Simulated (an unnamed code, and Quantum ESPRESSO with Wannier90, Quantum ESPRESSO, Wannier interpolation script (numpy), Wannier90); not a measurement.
## 2H FeI2 monolayer: Hall conductivities by two programs

Aim: run one cell of 2H FeI2 monolayer through two programs and see how far the Hall conductivities agree, and at what cost.

Calculated with the unnamed code, and Quantum ESPRESSO with Wannier90; PBE, plane waves, spinors with spin–orbit coupling; Wannier interpolation.

## Step 1: Set-up

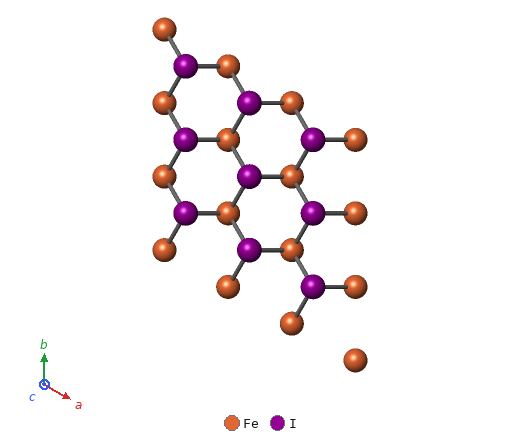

The cell as given, from above (iron orange, iodine purple). 3×3×1 cells are drawn. Bonds to atoms that aren't drawn are left out. Some periodic images of atoms are drawn too.

The cell holds 3 atoms: 1 Fe and 2 I. Cell: a = 3.453 Å, b = 3.453 Å, c = 16.510 Å, α = 90.0°, β = 90.0°, γ = 120.0°. own sheet built from covalent radii, 13 A of vacuum; start for a relaxation. Vacuum lies along c.

 

## Step 2: Coarse relaxation

The built sheet is only a guess, so atoms and in-plane cell are relaxed first, cheaply: no spin–orbit coupling and a coarse mesh. The height of the cell is held.

Input file input.yaml:

```yaml
crystal:
  lattice:
    - [3.45254, 0.0, 0.0]
    - [-1.72627, 2.989987, 0.0]
    - [0.0, 0.0, 16.51]
  atoms:
    - { symbol: Fe, position: [0.0, 0.0, 0.5], spin: 4.0 }
    - { symbol: I, position: [0.33333333, 0.66666667, 0.60629756] }
    - { symbol: I, position: [0.33333333, 0.66666667, 0.39370244] }
magnetization:
  spin_polarized: true
kpoints:
  mp_grid: { grid: [6, 6, 1] }
scf:
  occupations: { method: fermi_dirac, width: 0.05 }
  max_iter: 100
hamiltonian:
  xc: pbe
relax:
  adjacent_minimum: "off"
  f_tol: 0.05
  max_steps: 40
  cell: { fix: [c, alpha, beta] }
```

On the command line:

```bash
$ dft run input.yaml --threads 4 --pin off --max-ram 10240MiB --backend cpu --events-out ev --progress --plain --runs-dir out
```

Numbers of over 12 decimals in the logs are rounded to 6 here.

The program printed:

```text
Engine: dft, aarch64-unknown-linux-gnu
Pseudopotentials: kind: paw
Pseudopotential: Fe, paw, valence charge 16, recommended cutoff 420 eV (normal), Fe.paw
Pseudopotential: I, paw, valence charge 17, recommended cutoff 420 eV (normal), I.paw
Functional definition: PBE
  parameter kappa = 0.804
  parameter beta = 0.066725
[...]
cell:  # Å, volume = 213.9458 Å³
    - [3.868236, 0, 0.0]
    - [-1.934118, 3.349991, 0.0]
    - [0.0, 0.0, 16.51]
  atoms:
    - { symbol: Fe, position: [3.7007434429898756e-17, 3.289549685743081e-17, 0.5] }
    - { symbol: I, position: [0.333333, 0.666667, 0.607041] }
    - { symbol: I, position: [0.333333, 0.666667, 0.392959] }
[key lines of the parts left out:]
SCF converged after 11 iterations
Magnetization: 3.9999 μB (27.0000 up, 23.0000 down)
Free energy (F): -19506.287262 eV
Fermi energy:    0.684278 eV
P = ⅓ Tr σ = -0.0027 GPa (-0.027 kbar)
```

It took 23 s on 4 threads of Arm Neoverse V1, shared host; peak memory 0.59 GiB.

Relaxation path:

```csv
step,energy less that of the first step (eV),largest force component (eV/Å),pressure (GPa),volume (Å³)
1,0.0000,0.9733,5.81,170.43
2,-0.5829,0.1932,1.80,187.44
3,-0.7755,0.4001,0.92,205.30
4,-0.8038,0.0434,0.13,209.51
5,-0.8045,0.0050,-0.01,210.75
6*,-0.8238,0.0026,0.19,210.75
7,-0.8263,0.0003,0.05,213.16
8,-0.8264,0.0006,0.00,213.95
9*,-0.8266,0.0006,0.00,213.95
```

Relaxation steps marked * repeat the geometry before them on a plane-wave basis chosen anew for their cell, so energy and pressure can jump there.

The run keeps the 12 symmetry operations that it works with, so distortions that break them were not tested.

```csv
cell as run,before,after,change
a (Å),3.453,3.868,+12.0 %
b (Å),3.453,3.868,+12.0 %
```

The atoms that moved most (Å, along periodic axes as changes of fractional coordinates times the final cell, across vacuum about the mean position):

```csv
atom,dx,dy,dz,length
I2,0.000,0.000,0.012,0.012
I3,0.000,0.000,-0.012,0.012
```

The relaxed structure:

```
Fe I
1.0
     3.86824    0.00000    0.00000
    -1.93412    3.34999    0.00000
     0.00000    0.00000   16.51000
Fe I
1 2
Cartesian
  0.0000 0.0000 8.2550
  0.0000 2.2333 10.0222
  0.0000 2.2333 6.4878
```

## Step 3: Relaxation

A finer mesh and a tighter force limit finish the relaxation; a new start also renews the basis for the changed cell.

input.yaml, the sections that differ from step 2:

```yaml
crystal:
  lattice:
    - [3.8682361861, 0.0, 0.0]
    - [-1.9341180931, 3.349990805, 0.0]
    - [0.0, 0.0, 16.51]
  atoms:
    - { symbol: Fe, position: [0.0, 0.0, 0.5], spin: 4.0 }
    - { symbol: I, position: [0.3333333333, 0.6666666667, 0.607040544] }
    - { symbol: I, position: [0.3333333333, 0.6666666667, 0.392959456] }
kpoints:
  mp_grid: { grid: [7, 7, 1] }
relax:
  adjacent_minimum: "off"
  f_tol: 0.01
  max_steps: 60
  cell: { fix: [c, alpha, beta] }
# magnetization, scf, hamiltonian: as in step 2
```

The program printed:

```text
[...]
Crystal: 3 atoms, lattice volume = 213.946 Å³
Basis set: ecut = 420 eV, 4243 PW (Γ), exchange–correlation on 54×54×240 points (8 copies of the dense FFT grid, shifted against one another)
Bands: 33, of which v1, the nominal top of the filled ones, is band 25 counted from 1 (24 counted from 0)
Symmetry: 12 space group operations
[...]
--- Relaxed structure (1 steps of the walk, 1 accepted, 1 SCFs on fresh bases) ---
[...]
cell:  # Å, volume = 213.9458 Å³
    - [3.868236, 2.8867468642304342e-11, 0.0]
    - [-1.934118, 3.349991, 0.0]
    - [0.0, 0.0, 16.51]
  atoms:
    - { symbol: Fe, position: [0.0, -2.8783559898885975e-17, 0.500000] }
    - { symbol: I, position: [0.333333, 0.666667, 0.607041] }
    - { symbol: I, position: [0.333333, 0.666667, 0.392959] }
[key lines of the parts left out:]
SCF converged after 9 iterations
Magnetization: 3.9999 μB (27.0000 up, 23.0000 down)
Free energy (F): -19506.288857 eV
Fermi energy:    0.683518 eV
P = ⅓ Tr σ = -0.0078 GPa (-0.078 kbar)
```

Wall time 6.5 s (4 threads); peak memory 0.61 GiB.

Little changed from the start: no atom moved by 0.005 Å and no cell edge by 0.1 %.

The relaxations use PAW potentials, the runs below norm-conserving ones.

## Step 4: The state with spin–orbit coupling, the unnamed code

Without spin–orbit coupling the anomalous Hall conductivity of a collinear magnet vanishes, so the run uses two-component states. It also sets the energy scale for the windows of the Wannier step. With the coupling on, the direction of the moments lowers the symmetry and decides which components may be finite. A path through the zone is solved too, as a test for the model.

Starting order: parallel moments, majority spin along (0.00, 0.00, 1.00).

Input file input.yaml:

```yaml
crystal:
  lattice:
    - [3.8682361861, 0.0, 0.0]
    - [-1.9341180931, 3.349990805, 0.0]
    - [0.0, 0.0, 16.51]
  atoms:
    - { symbol: Fe, position: [0.0, 0.0, 0.5], spin: 4.0, spin_axis: [0.0, 0.0, 1.0] }
    - { symbol: I, position: [0.3333333333, 0.6666666667, 0.607040544] }
    - { symbol: I, position: [0.3333333333, 0.6666666667, 0.392959456] }
kpoints:
  mp_grid: { grid: [6, 6, 1] }
  band_path:
    path:
      - [0.0, 0.0, 0.0]
      - [0.5, 0.0, 0.0]
      - [0.3333333333, 0.3333333333, 0.0]
      - [0.0, 0.0, 0.0]
    npoints: 15
scf:
  occupations: { method: fermi_dirac, width: 0.05 }
  n_extra_bands: 8
  max_iter: 120
hamiltonian:
  xc: pbe
  pseudopotentials: { kind: nc_fr }
magnetization:
  noncollinear: true
  spin_orbit: true
basis:
  ecutwfc: 980.0
output:
  write_bands: true
  eigenvalues: true
checkpoint:
  write: ck
```

The program printed:

```text
Warning: basis.ecutwfc = 980 eV is below the records' recommended 1224.512381 eV, and the density's cutoff is lower with it unless basis.ecutrho_ratio is high enough to keep the records' density cutoff: compare with a run at a higher cutoff
[...]
Crystal: 3 atoms, lattice volume = 213.946 Å³
Basis set: ecut = 980 eV, 14857 PW (Γ)
[...]
k-point 0: bands = [... 26 lower, -0.8938, -0.3958, -0.2052, -0.0882, 0.7427, 0.8046, 0.9630, 1.1359, ... 4 higher]
  k-point 1: bands = [... 26 lower, -1.3939, -1.0006, -0.4895, -0.2600, 0.5457, 0.6560, 0.8013, 1.1460, ... 4 higher]
  k-point 2: bands = [... 26 lower, -1.5771, -1.1543, -0.7151, -0.4146, 0.3880, 0.4214, 1.0705, 1.3185, ... 4 higher]
  k-point 9: bands = [... 26 lower, -1.9542, -1.7438, -0.7542, -0.0064, 0.0481, 0.6082, 1.0895, 1.4067, ... 4 higher]
[key lines of the parts left out:]
SCF converged after 17 iterations
Magnetization: |M| = 3.9752 μB,  M = (-0.0000, +0.0000, +3.9752) μB
Free energy (F): -4114.736930 eV
Fermi energy:    0.008492 eV
```

Elapsed: 85 s, on 4 threads; peak memory 2.4 GiB.

This step gave:

- Fermi energy: 0.008492 eV
- gap, the smaller of mesh and path: 0.055 eV
- magnetization: 3.975 μB

The run ends ferromagnetic, in the typed pattern.

The cutoff lies under the one recommended for these potentials, to save time; total energies need not be converged at it.

## Step 5: Topological invariants

The run restarts from the converged density, follows the filled states over planes of the zone, and reads parities where the symmetry of the state allows it.

input.yaml, the sections that differ from step 4:

```yaml
kpoints:
  mp_grid: { grid: [6, 6, 1] }
checkpoint:
  read: ck
output:
  topological_invariants: true
# crystal, scf, hamiltonian, magnetization, basis: as in step 4
```

The program printed:

```text
[...]
Crystal: 3 atoms, lattice volume = 213.946 Å³
Basis set: ecut = 980 eV, 14857 PW (Γ)
Bands: 38, of which v1, the nominal top of the filled ones, is band 30 counted from 1 (29 counted from 0)
Symmetry: 6 space group operations + 6 with time reversal
[...]
k-points: 10 of 36 (time reversal used)
[...]
smallest direct gap kept (no minimum is searched for): 0.0534 eV, known to 1.3e-2 eV, at k = (0.6663, 0.6663, 0.0000) in reciprocal vectors
  plane       C
  k3 = 0      –   in a cell that reaches it, or an image of one, bands 30 and 31 are not found separated: smallest gap kept 0.0534 eV, known to 1.3e-2 eV, at k = (0.6663, 0.6663, 0.0000) in reciprocal vectors
[key lines of the parts left out:]
Converged-ψ floor refinement (derivative, response, wavefunction or occupation consumer): ⟨swp⟩=8.8  Hψ=1618  notcnv=0
SCF converged after 3 iterations
Magnetization: |M| = 3.9752 μB,  M = (-0.0000, +0.0000, +3.9752) μB
Free energy (F): -4114.736930 eV
Fermi energy:    0.008544 eV
```

Elapsed: 84 s, on 4 threads; peak memory 2.3 GiB; 5.2 min of CPU time.

Planes of the zone:

```csv
normal,place,result
b3,centre,bands touch or are unresolved
```

The lowest 30 bands and the next ones touch, or come too close for this mesh to tell, so no index of the whole zone is read.

## Step 6: Overlaps and projections

The dense sums are done on a tight-binding model made from this coarse mesh. The frozen window covers the Fermi energy, where the model has to be best; the outer window reaches high to give the trial orbitals states to project on.

Trial orbitals: Fe 4s, Fe 3d, I 5s and I 5p (28 spinor functions). The windows are counted from the Fermi energy of the run before: outer to 10.0 eV above it, frozen to 2.2 eV.

Edit input.yaml of step 5 so:

```diff
@@ -25,3 +25,12 @@
   read: ck
+  post_process_only: true
 output:
-  topological_invariants: true
+  wannier:
+    kmesh: [4, 4, 1]
+    projections:
+      - { species: Fe, l: s, shell: 4 }
+      - { species: Fe, l: d, shell: 3 }
+      - { species: I, l: s, shell: 5 }
+      - { species: I, l: p, shell: 5 }
+    seedname: w
+    disentanglement: { window: [-13.95, 10.02], frozen_window: [-13.95, 2.21] }
```

The program printed:

```text
[...]
Crystal: 3 atoms, lattice volume = 213.946 Å³
Basis set: ecut = 980 eV, 14857 PW (Γ)
Bands: 38, of which v1, the nominal top of the filled ones, is band 30 counted from 1 (29 counted from 0)
Symmetry: 6 space group operations + 6 with time reversal
[...]
k-points: 10 of 36 (time reversal used)
Projection manifold: j_resolved (fully-relativistic pseudo-atomic orbitals)
[...]
--- Band table (eV; the first three rows and the last of 10) ---
  k-point 0: bands = [... 26 lower, -0.8938, -0.3958, -0.2052, -0.0882, 0.7427, 0.8046, 0.9630, 1.1359, ... 4 higher]
  k-point 1: bands = [... 26 lower, -1.3939, -1.0006, -0.4895, -0.2600, 0.5457, 0.6560, 0.8013, 1.1460, ... 4 higher]
  k-point 2: bands = [... 26 lower, -1.5771, -1.1543, -0.7151, -0.4146, 0.3880, 0.4214, 1.0705, 1.3185, ... 4 higher]
  k-point 9: bands = [... 26 lower, -1.9542, -1.7438, -0.7542, -0.0064, 0.0481, 0.6082, 1.0895, 1.4067, ... 4 higher]
[key lines of the parts left out:]
Magnetization: |M| = 3.9752 μB,  M = (-0.0000, +0.0000, +3.9752) μB
Free energy (F): -4114.736930 eV
Fermi energy:    0.008492 eV
```

Run time: 67 s. Hardware: 4 threads; peak memory 2 GiB; 4.4 min of CPU time.

The run warns that some states missed the solver's threshold; the test on the path below shows whether that reached the model.

The run wrote the overlaps, projections and energies for the next step.

## Step 7: Sums over the zone

The Berry curvature peaks sharply where spin–orbit coupling splits states near the Fermi energy, so the sum is repeated on finer meshes, and a temperature smooths the occupation step.

A script picks the subspace from the projections, lowers the spread by a short descent, and takes spin and orbital operators from the orthonormalised projections. Pairs of states closer than 0.02 eV are damped in the spin and orbital sums (the key broadening serves the optics alone). Meshes are rounded to multiples of the Wannier mesh, and the results are averaged over the point group, which imposes its zeros and equalities. The tops of the windows are set anew from the energies on the Wannier mesh. The cell holds 16.5 Å along the normal, vacuum included. Logs give S/cm of that cell; tables and results give the sheet's conductance, and components with a current or field along the normal have no meaning. The axis is that of the majority spin, which the programs print as a positive magnetization.

Input file berry.in:

```
seed = w
model = projections
fermi_energy = 0.02088
temperature = 100
threads = 4
moments = -0.000 0.000 3.200  0.000 -0.000 0.146  -0.000 0.000 0.146
meshes = 48 48 1  104 104 1  156 156 1
reduce_mesh = true
outer_window = -13.95 9.82
frozen_window = -13.95 2.46
subspace_iterations = 15
spread_steps = 150
start = atomic
broadening = 0.2
plane = -0.5 -0.5 -0.0  1 0 0  0 1 0
plane_points = 61
tight_binding_limit = true
bands_file = bands.tsv
path = 0 0 0  0.5 -0 0  0.33333333 0.33333333 0  0 0 0
check_window = 1.53
```

On the command line:

```bash
$ python berry.py berry.in
```

The program printed:

```text
Wannier interpolation of Berry-phase quantities

 bands 61, functions 28, k-points 16 (4 4 1), neighbours 8
 states in the outer window: 50 to 52; frozen: 26 to 27
 subspace: Omega_I = 32.1062 A^2 after 15 iterations; least singular value of the projections 5.01e-01; spread descent 150 steps; share on the trial orbitals 0.9887
 total spread 38.8495 A^2
   n      centre (A)                     spread (A^2)
   1    0.0000    0.0000    8.2550     3.1900
   2   -0.0001    0.0074    8.2550     3.0697
   3    0.0000    0.0006    8.2550     0.5799
   4   -0.0002    0.0015    8.2550     0.8441
   5    0.0000   -0.0019    8.2550     0.5429
   6    0.0001   -0.0058    8.2550     0.7832
[...]
sums are averaged over 12 operations of the point group (6 with time reversal)

 bands on the path within 1.53 eV of the Fermi level: miss against the run's own, r.m.s. 15.2 meV, largest 58 meV (705 levels)
 model ready after 2 s

 anomalous Hall conductivity at the Fermi level (S/cm)
   mesh            T = 0: yz          zx          xy    |  T: yz          zx          xy       seconds   points summed
   48   48    1          0.0         0.0        -3.2  |         0.0         0.0       -12.6       0.9      2304
  104  104    1          0.0         0.0         0.0  |         0.0         0.0       -11.8       0.8      2016
  156  156    1          0.0         0.0        -0.5  |         0.0         0.0       -11.8       1.7      4384
 mesh 48 48 1: spin Hall z:xy x:yz y:zx      -7.9      -0.9       0.7; orbital     206.9     -11.1      96.0; Nernst   0.000   0.000  -0.209
 mesh 104 104 1: spin Hall z:xy x:yz y:zx      -7.6      -1.0       0.7; orbital     207.5     -11.1      96.0; Nernst   0.000   0.000  -0.236
 mesh 156 156 1: spin Hall z:xy x:yz y:zx      -7.6      -1.0       0.7; orbital     207.5     -11.1      96.0; Nernst   0.000   0.000  -0.227
 without the off-diagonal position elements, mesh 104 104 1, at T:         0.0         0.0       -11.4
 largest part removed by the averaging on the shifted mesh 48 48 1 (noise of model and mesh): ahc 0, shc 0, ohc 2

 at the Fermi level, T = 100 K: states below 22.000, density of states 0.032 /eV a cell
 anomalous Nernst conductivity yz zx xy (A/(m K)):     0.000     0.000    -0.227
 plasma energies xx yy zz (eV):    0.080    0.080    0.000
 spin moment of the model (muB):    0.000    0.000    4.017
 orbital moment about the atoms (muB):   0.0000   0.0000   0.1978
 spin Hall conductivity ((hbar/e) S/cm); rows current, columns field
   x         0.0        0.0        0.0
             0.0        0.0       -1.0
             0.0       -0.7        0.0
   y         0.0        0.0        1.0
             0.0        0.0        0.0
             0.7        0.0        0.0
   z         0.0       -7.6        0.0
             7.6        0.0        0.0
             0.0        0.0        0.0
 orbital (atom-centred) Hall conductivity ((hbar/e) S/cm); rows current, columns field
   x         0.0        0.0        0.0
             0.0        0.0      -11.1
             0.0      -96.0        0.0
   y         0.0        0.0       11.1
             0.0        0.0        0.0
            96.0        0.0        0.0
   z         0.0      207.5        0.0
          -207.5        0.0        0.0
             0.0        0.0        0.0
[...]
curvature map on 61 x 61 points: largest |Omega| x y z (A^2)        0.0        0.0      940.3

 done after 8 s
```

Run time: 8.1 s. Hardware: 4 threads; peak memory 0.13 GiB; 19 s of CPU time.

The model follows the run's bands within 1.53 eV of the Fermi energy to 15 meV r.m.s. and 58 meV at worst, inside the 50 and 400 meV that were set as limits.

On the meshes from coarse to fine the Hall conductance at 100 K reads -0.054, -0.050 and -0.050 e²/h. The value is small.

On the meshes from coarse to fine the spin Hall component z:xy at 100 K reads -0.034, -0.032 and -0.032 (hbar/e) e²/h. The value is small.

T = 100 K, mesh [156, 156, 1]. Anomalous Hall conductivity, xy against shift of the Fermi energy, zero at the neutral filling:

```csv
shift of the Fermi energy (eV),"anomalous Hall conductivity, xy (e²/h)"
-1.50,-0.555
-1.25,-0.86
-1.00,-0.631
-0.75,-0.851
-0.50,-0.384
-0.25,-0.6
0.00,-0.0500
0.25,-0.007
0.50,0.206
0.75,0.111
1.00,0.783
1.25,0.115
1.50,0
```

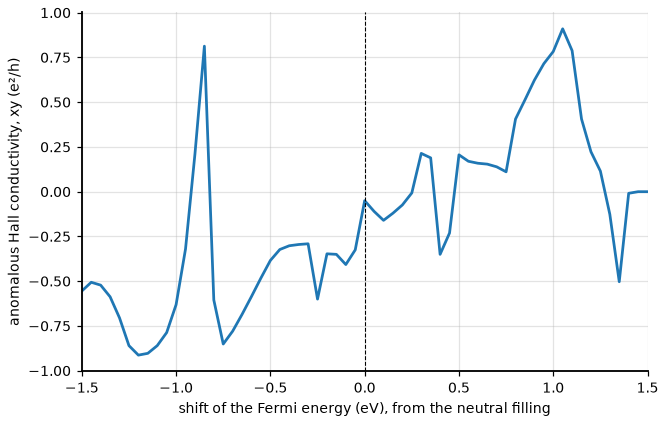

Anomalous Hall conductivity, xy, plotted against shift of the Fermi energy.

T = 100 K, mesh [156, 156, 1]. The spin Hall conductivity, z:xy by shift of the Fermi energy, zero at the neutral filling:

```csv
shift of the Fermi energy (eV),"spin Hall conductivity, z:xy ((hbar/e) e²/h)"
-1.4,0.545
-1.2,0.541
-1.0,0.38
-0.8,0.302
-0.6,0.286
-0.4,0.067
-0.2,-0.061
0.0,-0.0320
0.2,-0.034
0.4,-0.144
0.6,0.0610
0.8,0.129
1.0,0.373
1.2,0.117
1.4,-0.0150
```

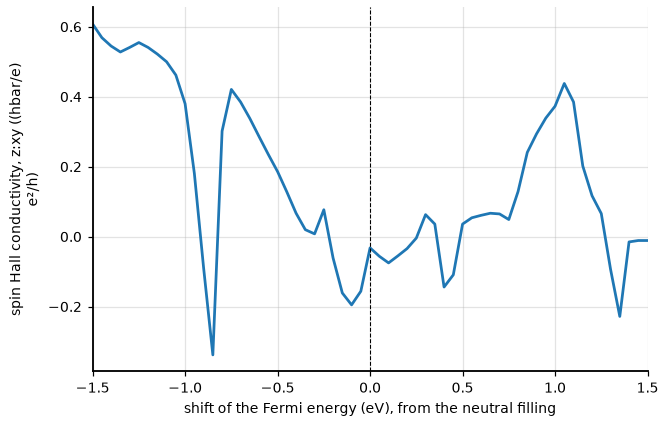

Spin Hall conductivity, z:xy against shift of the Fermi energy.

[end of part 1 of 2]

[Logs and program files are shortened in this print: banners, set-up blocks, solver, clock and traceback lines can be left out without a mark of their own.]

[Logs are printed without paths, hosts, clocks, repeated set-up lines and the standing remarks that a program may print on its own settings, such as how far it seeks lower states.]

[Hosts, paths, dates, database ids (printed as entryN), source tags and the programs' standing remarks are cut or masked in the printed files.]

[Where a cell is said to come from a database of computed structures, the database is the Materials Project.]

[Lattice constants of own cells that a recipe calls measured were typed without a cited source.]

[This study's Quantum ESPRESSO runs used version 7.5.]
